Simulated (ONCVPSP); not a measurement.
# Lutetium: generating and testing an ONCV potential

Aim: build the potential from the settings below, then test how well it stands in for the atom: other configurations, scattering, ghost states and the plane-wave cutoff that it needs.

The numbers are computed with ONCVPSP 4.0.1 (LDA (Perdew-Wang 92), scalar-relativistic, spin-unpolarised reference atom).

**1. Settings**

Typed settings, in words:

```
element                 : lutetium (Lu, Z = 71)
type                    : optimised norm-conserving Vanderbilt (ONCV)
frozen core             : [Kr]
valence charge          : 35
reference configuration : 4d10 4f14 5s2 5p6 5d1 6s2
partial waves           : 5s+6s: rc 2.20 bohr, ncon 3, nbas 8, qcut 4.4 1/bohr, 2 projectors; 5p: rc 2.20 bohr, ncon 5, nbas 8, qcut 7.6 1/bohr, 2 projectors, debl 1.5 Ha; 4d+5d: rc 0.80 bohr, ncon 4, nbas 9, qcut 19.6 1/bohr, 2 projectors; 4f: rc 1.00 bohr, ncon 4, nbas 8, qcut 19 1/bohr, 2 projectors, debl 1.8 Ha
local potential         : polynomial inside 0.65 bohr (lpopt 2, dvloc0 2 Ha)
core correction         : not asked for
```

An earlier all-electron run gives the scale for the radii.

All-electron outer shells of the reference configuration (LDA (PZ), scalar-relativistic, ld1.x):

| shell | level (eV) | outermost node (bohr) | outermost maximum (bohr) |
| --- | --- | --- | --- |
| 4p | -357.47 | 0.25 | 0.47 |
| 4d | -191.71 | 0.23 | 0.48 |
| 5s | -61.19 | 0.57 | 1.04 |
| 5p | -31.78 | 0.61 | 1.19 |
| 4f | -9.81 | – | 0.47 |
| 6s | -4.81 | 1.41 | 3.00 |
| 5d | -1.92 | 0.68 | 1.84 |
| 6p | -1.40 | 1.73 | 4.32 |

**2. The generation run**

Lu.dat reads:

```
# ATOM AND REFERENCE CONFIGURATION
# atsym  z   nc   nv     iexc    psfile
  Lu 71.00    8    6  -001012      upf
#
#   n    l    f
    1    0    2.00
    2    0    2.00
    2    1    6.00
    3    0    2.00
    3    1    6.00
    3    2   10.00
    4    0    2.00
    4    1    6.00
    4    2   10.00
    4    3   14.00
    5    0    2.00
    5    1    6.00
    5    2    1.00
    6    0    2.00
#
# PSEUDOPOTENTIAL AND OPTIMIZATION
# lmax
    3
#
#   l,   rc,      ep,       ncon, nbas, qcut
    0    2.20    0.00    3    8    4.40
    1    2.20    0.00    5    8    7.60
    2    0.80    0.00    4    9   19.60
    3    1.00    0.00    4    8   19.00
#
# LOCAL POTENTIAL
# lloc, lpopt,  rc(5),   dvloc0
    4    2    0.65    2.00
#
# VANDERBILT-KLEINMAN-BYLANDER PROJECTORs
# l, nproj, debl
    0    2    1.70
    1    2    1.50
    2    2    3.80
    3    2    1.80
#
# MODEL CORE CHARGE
# icmod, fcfact, rcfact
    0    0.00    0.00
#
# LOG DERIVATIVE ANALYSIS
# epsh1, epsh2, depsh
   -9.00    5.00    0.04
#
# OUTPUT GRID
# rlmax, drl
    6.00    0.01
#
# TEST CONFIGURATIONS
# ncnf
    4
# nvcnf
#   n    l    f
    6
    4    2   10.00
    4    3   14.00
    5    0    2.00
    5    1    6.00
    5    2    1.00
    6    0    1.00
#
    6
    4    2   10.00
    4    3   14.00
    5    0    2.00
    5    1    6.00
    5    2    1.00
    6    0    0.00
#
    6
    4    2   10.00
    4    3   14.00
    5    0    2.00
    5    1    6.00
    5    2    0.00
    6    0    0.00
#
    6
    4    2   10.00
    4    3   14.00
    5    0    2.00
    5    1    6.00
    5    2    2.00
    6    0    0.00
#
```

Run with:

```
$ oncvpsp.x < Lu.dat > Lu.out
```

What the program wrote to Lu.out (without the consistency checks and plot data):

```text
ONCVPSP  (Optimized Norm-Conservinng Vanderbilt PSeudopotential)
scalar-relativistic version 4.0.1

#   n    l    f        energy (Ha)
    1    0    2.00    -2.3222440E+03
    2    0    2.00    -3.9534229E+02
    2    1    6.00    -3.4792501E+02
    3    0    2.00    -8.9572472E+01
    3    1    6.00    -7.5345648E+01
    3    2   10.00    -5.8237696E+01
    4    0    2.00    -1.7807211E+01
    4    1    6.00    -1.3136714E+01
    4    2   10.00    -7.0452160E+00
    4    3   14.00    -3.6053176E-01
    5    0    2.00    -2.2489255E+00
    5    1    6.00    -1.1681500E+00
    5    2    1.00    -7.0436066E-02
    6    0    2.00    -1.7645374E-01

Reference configufation results
  iterations    35
  all-electron total energy (Ha)   -1.45545224D+04

Begin loop to  construct optimized pseudo wave functions
and semi-local pseudopoentials for all angular momenta

Calculating optimized projector #   1

 for l=   0

    Fraction of norm inside rc  0.983439
    Optimizing pswf for qcut=   4.40 a_B^-1,  ecut=   9.67 Ha
    Residual kinetic energy error=  3.65D-06 Ha

    Energy error per electron        Cutoff
         Ha          eV             Ha
         0.01000     0.27211        4.22
         0.00100     0.02721        5.60
         0.00010     0.00272        6.75
         0.00001     0.00027        7.83

Calculating optimized projector #   2

 for l=   0

    Fraction of norm inside rc  0.106562
    Optimizing pswf for qcut=   4.40 a_B^-1,  ecut=   9.67 Ha
    Residual kinetic energy error=  4.43D-05 Ha

    Energy error per electron        Cutoff
         Ha          eV             Ha
         0.01000     0.27211        3.20
         0.00100     0.02721        4.46
         0.00010     0.00272        8.13
         0.00001     0.00027       32.78

   Wellstate for l =  1  n =  6
     eigenvalue =   0.3318
     asymptotic potential =   0.8318
     half-point radius =  3.4715

Calculating optimized projector #   1

 for l=   1

    Fraction of norm inside rc  0.929555
    Optimizing pswf for qcut=   7.60 a_B^-1,  ecut=  28.85 Ha
    Residual kinetic energy error=  1.44D-07 Ha

    Energy error per electron        Cutoff
         Ha          eV             Ha
         0.01000     0.27211        7.01
         0.00100     0.02721       15.71
         0.00010     0.00272       20.74
         0.00001     0.00027       24.10

Calculating optimized projector #   2

 for l=   1

    Fraction of norm inside rc  0.159360
    Optimizing pswf for qcut=   7.60 a_B^-1,  ecut=  28.85 Ha
    Residual kinetic energy error=  1.64D-07 Ha

    Energy error per electron        Cutoff
         Ha          eV             Ha
         0.01000     0.27211        6.44
         0.00100     0.02721       14.65
         0.00010     0.00272       20.16
         0.00001     0.00027       23.94

Calculating optimized projector #   1

 for l=   2

    Fraction of norm inside rc  0.884365
    Optimizing pswf for qcut=  19.62 a_B^-1,  ecut= 192.51 Ha
    Residual kinetic energy error=  1.02D-06 Ha

    Energy error per electron        Cutoff
         Ha          eV             Ha
         0.01000     0.27211      121.56
         0.00100     0.02721      144.45
         0.00010     0.00272      163.51
         0.00001     0.00027      177.74

Calculating optimized projector #   2

 for l=   2

    Fraction of norm inside rc  0.015885
    Optimizing pswf for qcut=  19.62 a_B^-1,  ecut= 192.51 Ha
    Residual kinetic energy error=  1.15D-07 Ha

    Energy error per electron        Cutoff
         Ha          eV             Ha
         0.01000     0.27211       86.84
         0.00100     0.02721      116.55
         0.00010     0.00272      142.25
         0.00001     0.00027      163.25

   Wellstate for l =  3  n =  5
     eigenvalue =   1.4395
     asymptotic potential =   1.9395
     half-point radius =  2.7789

Calculating optimized projector #   1

 for l=   3

    Fraction of norm inside rc  0.812477
    Optimizing pswf for qcut=  19.01 a_B^-1,  ecut= 180.66 Ha
    Residual kinetic energy error=  3.23D-06 Ha

    Energy error per electron        Cutoff
         Ha          eV             Ha
         0.01000     0.27211      125.94
         0.00100     0.02721      143.29
         0.00010     0.00272      157.05
         0.00001     0.00027      169.01

Calculating optimized projector #   2

 for l=   3

    Fraction of norm inside rc  0.057779
    Optimizing pswf for qcut=  19.01 a_B^-1,  ecut= 180.66 Ha
    Residual kinetic energy error=  2.77D-07 Ha

    Energy error per electron        Cutoff
         Ha          eV             Ha
         0.01000     0.27211      111.38
         0.00100     0.02721      133.48
         0.00010     0.00272      150.86
         0.00001     0.00027      164.25

Construct Vanderbilt / Kleinmman-Bylander projectors

B matrix Hermiticity error, ll=   0
   1   2    2.1373E-04

  Orthonormal projector coefficients  1.8809E+01  1.3516E+00

B matrix Hermiticity error, ll=   1
   1   2    1.9182E-04

  Orthonormal projector coefficients  1.4801E+01  1.0035E+00

B matrix Hermiticity error, ll=   2
   1   2    1.6123E-03

  Orthonormal projector coefficients -1.6443E+01 -4.2058E+00

B matrix Hermiticity error, ll=   3
   1   2    4.8879E-04

  Orthonormal projector coefficients -2.8078E+01 -7.2665E+00

Pseudoatom total energy -691.495476

Diagnostic tests using Vanderbilt-Kleinman-Bylander pseudopotentials
  1 or more projectors used as specified by nproj input data

   l    rcore       rmatch      e in        delta e   norm test  slope test

   0   2.2000922   2.2668917  -2.2489255   0.0000087   1.0002605   1.0002470
   0   2.2000922   2.2668917  -0.1764537   0.0000118   1.0000723   0.9999426

   1   2.2000922   2.2668917  -1.1681500  -0.0000005   1.0001096   1.0001103
   1   2.2000922   2.2668917   0.3318500   0.0000078   1.0002111   1.0002111

   2   0.8005383   0.8248444  -7.0452160  -0.0005292   1.0006415   1.0006734
   2   0.8005383   0.8248444  -0.0704361   0.0000585   1.0004155   1.0005082

   3   1.0048596   1.0353694  -0.3605318   0.0000050   1.0004265   1.0003985
   3   1.0048596   1.0353694   1.4394682  -0.0000072   1.0007412   1.0007412

 Testing for bound ghosts
   n   l    E NL Schr. Eq   E Basis Diag.   E Cutoff

       0                       -4.677603     54.84  WARNING - GHOST(-)
   1   0       -2.248917       -2.248628     54.84
   2   0       -0.176442       -0.159260     54.84

   2   1       -1.168150       -1.168105     62.87

   3   2       -7.045745       -7.045705    693.91
   4   2       -0.070378        0.620036    693.91

   4   3       -0.360527       -0.356123    385.18

 Testing for highly-localized positive-energy ghosts
       l    <radius>/rc     E Basis Diag.   E Cutoff

       1        0.337179        2.980741     62.87  WARNING - GHOST(+)

Test configuration 0

   n   l     f        eae           eps        diff
   1   0  2.0000-2322.24401022
   2   0  2.0000 -395.34228848
   2   1  6.0000 -347.92501309
   3   0  2.0000  -89.57247164
   3   1  6.0000  -75.34564769
   3   2 10.0000  -58.23769575
   4   0  2.0000  -17.80721084
   4   1  6.0000  -13.13671423
   4   2 10.0000   -7.04521596   -7.04574520   -5.29D-04
   4   3 14.0000   -0.36053176   -0.36052676    5.00D-06
   5   0  2.0000   -2.24892546   -2.24891673    8.73D-06
   5   1  6.0000   -1.16815000   -1.16815046   -4.62D-07
   5   2  1.0000   -0.07043607   -0.07037752    5.85D-05
   6   0  2.0000   -0.17645374   -0.17644193    1.18D-05

    Total energies and differences
      AE_ref= -1.45545224D+04  AE_tst= -1.45545224D+04  dif=  0.00D+00
      PS_ref= -6.91495476D+02  PS_tst= -6.91495476D+02  dif= -1.50D-10
      PSP excitation error=  1.50D-10

Test configuration 1

   n   l     f        eae           eps        diff
   1   0  2.0000-2322.49614261
   2   0  2.0000 -395.59307610
   2   1  6.0000 -348.17588186
   3   0  2.0000  -89.82281285
   3   1  6.0000  -75.59599748
   3   2 10.0000  -58.48803200
   4   0  2.0000  -18.05772098
   4   1  6.0000  -13.38727143
   4   2 10.0000   -7.29579074   -7.29782330   -2.03D-03
   4   3 14.0000   -0.61103807   -0.61202690   -9.89D-04
   5   0  2.0000   -2.49978244   -2.49995599   -1.74D-04
   5   1  6.0000   -1.41861509   -1.41846382    1.51D-04
   5   2  1.0000   -0.29946082   -0.29929402    1.67D-04
   6   0  1.0000   -0.38539707   -0.38538927    7.79D-06

    Total energies and differences
      AE_ref= -1.45545224D+04  AE_tst= -1.45542440D+04  dif=  2.78D-01
      PS_ref= -6.91495476D+02  PS_tst= -6.91217035D+02  dif=  2.78D-01
      PSP excitation error= -5.83D-05

Test configuration 2

   n   l     f        eae           eps        diff
   1   0  2.0000-2322.79349022
   2   0  2.0000 -395.88840786
   2   1  6.0000 -348.47135001
   3   0  2.0000  -90.11703373
   3   1  6.0000  -75.89023649
   3   2 10.0000  -58.78231465
   4   0  2.0000  -18.35232717
   4   1  6.0000  -13.68200396
   4   2 10.0000   -7.59062942   -7.59515307   -4.52D-03
   4   3 14.0000   -0.90571915   -0.90838548   -2.67D-03
   5   0  2.0000   -2.79517797   -2.79554240   -3.64D-04
   5   1  6.0000   -1.71226455   -1.71189933    3.65D-04
   5   2  1.0000   -0.56362515   -0.56330024    3.25D-04

    Total energies and differences
      AE_ref= -1.45545224D+04  AE_tst= -1.45537455D+04  dif=  7.77D-01
      PS_ref= -6.91495476D+02  PS_tst= -6.90718346D+02  dif=  7.77D-01
      PSP excitation error= -2.17D-04

Test configuration 3

psatom: WARNING lschvkbb convergence error n,l,iter=   4   2   3
ea(ii),et,emin,emax -7.037752E-02 -7.741527E-02 -7.741527E-02 -7.741527E-02
run_config: WARNING for fully non-local PS atom, stg. 1
 WARNING no output for configuration 4

Test configuration 4

   n   l     f        eae           eps        diff
   1   0  2.0000-2322.43497454
   2   0  2.0000 -395.52907865
   2   1  6.0000 -348.11197343
   3   0  2.0000  -89.76002116
   3   1  6.0000  -75.53319478
   3   2 10.0000  -58.42489588
   4   0  2.0000  -17.99427574
   4   1  6.0000  -13.32357126
   4   2 10.0000   -7.23161501   -7.23612236   -4.51D-03
   4   3 14.0000   -0.54648836   -0.54909217   -2.60D-03
   5   0  2.0000   -2.43312110   -2.43493067   -1.81D-03
   5   1  6.0000   -1.35603727   -1.35596949    6.78D-05
   5   2  2.0000   -0.25988573   -0.25970261    1.83D-04

    Total energies and differences
      AE_ref= -1.45545224D+04  AE_tst= -1.45541508D+04  dif=  3.72D-01
      PS_ref= -6.91495476D+02  PS_tst= -6.91123460D+02  dif=  3.72D-01
      PSP excitation error= -4.63D-04
```

Wall time 5 s (1 thread, shared host).

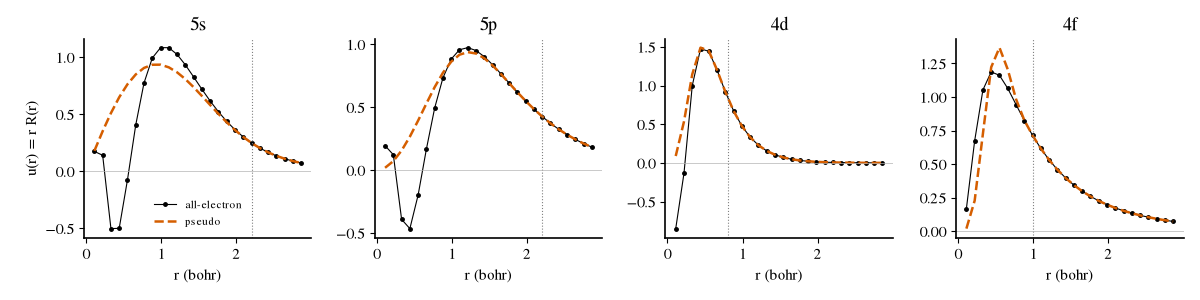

All-electron and pseudo partial waves (5s, 5p, 4d, 4f), with the matching radii dotted. The curves join 26 sampled radii, too few to resolve the innermost nodes.

**3. The configuration tests of the same run**

1 test gave no usable energy difference (4d10 4f14 5s2 5p6 5d0 6s0).

Excitation and ionisation energies from 4d10 4f14 5s2 5p6 5d1 6s2, with the error of the potential.

| valence configuration | charge | ΔE all-electron (eV) | error AE − PS (meV) |
| --- | --- | --- | --- |
| 4d10 4f14 5s2 5p6 5d1 6s1 | +1 | 7.575 | -1.6 |
| 4d10 4f14 5s2 5p6 5d1 6s0 | +2 | 21.141 | -5.9 |
| 4d10 4f14 5s2 5p6 5d2 6s0 | +1 | 10.110 | -13 |

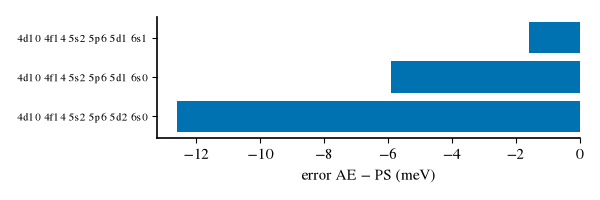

Error of the potential in each test configuration.

**4. Scattering by logarithmic derivatives**

Taken from the files of the generation run. The phase is arctan(r·R′/R) of the radial function R, unwrapped, with energies in Ha. A pole is an energy at which the radial function vanishes at the test radius. The pseudo phase is shifted by a multiple of π to meet the all-electron one at the reference energy. Levels narrower than the energy grid can be missing from the poles. The last column is the largest difference on the grid between −0.5 and +0.5 Ha.

```tsv
channel	radius (bohr)	reference (Ha)	poles AE	poles PS	window around the reference with phases within 0.05 rad (Ha)	largest difference near zero (rad)
s	2.23	-0.18	-2.14, 2.90	-4.64, -2.14, 2.73	-4.6 to 3.7	0.002
p	2.23	-1.17	-0.90, 4.04	-0.90, 2.92, 4.18	below 2.8	0.000
d	0.81	-0.07	-4.19	-4.19	the whole range	0.000
f	1.02	-0.36	0.93	0.93	the whole range	0.000
```

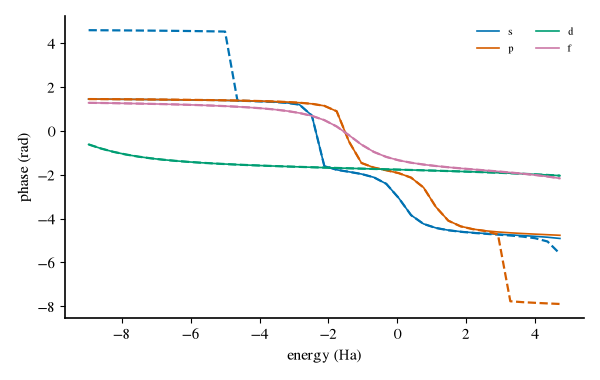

Phases by channel: all-electron solid, pseudo dashed.

**5. Convergence and ghost test**

From the same output: the cutoffs (Ha) at which the residual kinetic energy of the hardest occupied pseudo-wave falls to 1 and 0.1 mHa per electron are 144 Ha and 164 Ha.

The program's own ghost test: GHOST(-) flagged for s at -127.3 eV; GHOST(+) flagged for p at 81.1 eV.

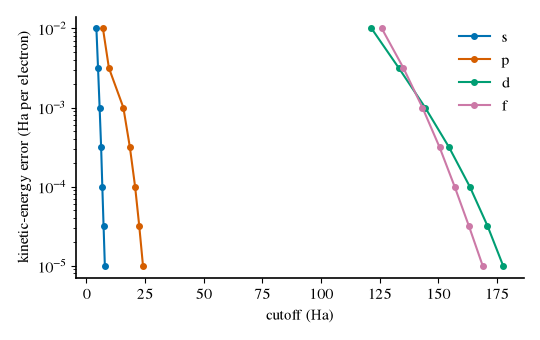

Convergence profile of the first projector's wave in each channel.

**6. Results**

```
                                                quantity                                                     value
  cutoffs for 1 and 0.1 mHa per electron, occupied waves                                         144 Ha and 164 Ha
                                            bound ghosts                                           s at -127.28 eV
                                          GHOST(+) flags                                                p at 81 eV
                       largest miss of a reference level                                               14 meV (4d)
                            largest test error (AE − PS)  -13 meV, for 4d10 4f14 5s2 5p6 5d2 6s0 (1 test unsolved)
largest phase difference near zero energy, channels read                                                 0.002 rad
```

What this shows: It has a bound ghost (s), a state that the atom doesn't have, and that rules the file out. By total energies transferability is good where solved: the largest error is 13 meV on 10.1 eV, for 4d10 4f14 5s2 5p6 5d2 6s0. Atomic tests can pass in spite of a ghost, since they solve only for the levels asked. Of the tests 1 gave no usable energy difference, which is a warning in itself. The potential is very hard: the looser tolerance needs 144 Ha. Near zero energy the phases of the channels with partial waves agree within 0.002 rad. The pseudo curves have a pole with no partner nearby in the atom's: s at -4.64 Ha. The program also flags highly localised states, GHOST(+) (p).
